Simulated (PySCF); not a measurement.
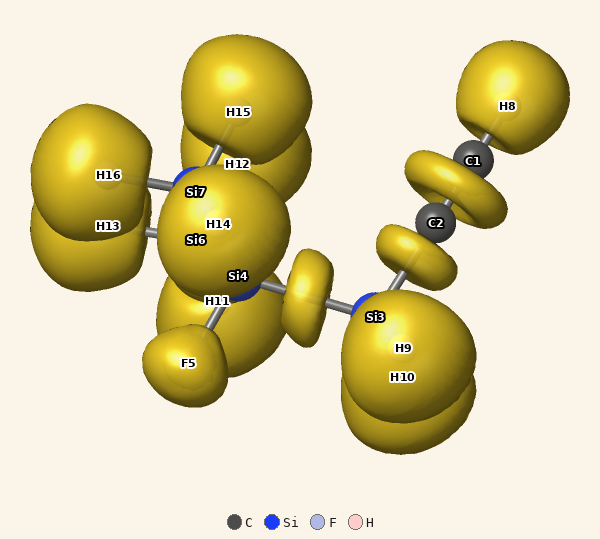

Figure 1: C$_{2}$H$_{9}$FSi$_{4}$ (SMILES C#C[SiH2][Si](F)([SiH3])[SiH3]). Isosurface of the electron localisation function at 0.8 (yellow), seen from one side. Core shells and regions of very low density are left out.

Geometry: GFN2-xTB.

These are results of PySCF, PBE0/pcSseg-1, SCF density, gas phase, non-relativistic, not measurements.

Input

```
{"job": {"kind": "nmr", "xc": "PBE0", "basis": "pcSseg-1"}, "charge": 0, "multiplicity": 1}
C      2.886168    -1.565046     0.637767
C      2.128155    -0.731977     1.058430
Si     0.936928     0.543301     1.674073
Si    -0.776052     0.601305     0.078829
F     -1.790347     1.753061     0.691507
Si    -2.091558    -1.323442     0.034005
Si    -0.122882     1.482220    -1.978886
H      3.556374    -2.291489     0.275454
H      1.709682     1.786397     1.826307
H      0.537768     0.115935     3.024544
H     -2.576701    -1.717174     1.360498
H     -1.284236    -2.435256    -0.475662
H     -3.276306    -1.222931    -0.823865
H      0.570935     2.768330    -1.858361
H      0.810626     0.549072    -2.615553
H     -1.226152     1.696638    -2.920497
```

Run with:

```sh
OMP_NUM_THREADS=1 python probes_run.py task.json out
```

Where are the electrons localised?

Answer. The surface consists of one region between bonded C–C atoms (shared pairs), one region between bonded C–Si atoms (shared pairs), three regions between bonded Si–Si atoms (shared pairs), nine regions around hydrogen nuclei and one region wrapped around F (its lone pairs, merged into a ring or cap).

Values along some short contacts:
C–C (1.20 Å): the ELF peaks at about 0.85 between the atoms: a multiple bond. Si–F (1.65 Å): the ELF peaks at about 0.80 in the valence shell of F, 0.6 Å from its nucleus, and is about 0.55 at the midpoint.

Cost: the PBE0/pcSseg-1 NMR shielding run behind this (16 atoms in its input) took 21 s of wall time on one thread of AMD EPYC 9R45, with a peak memory of 0.85 GiB. The host was shared with other jobs, which can slow a run.
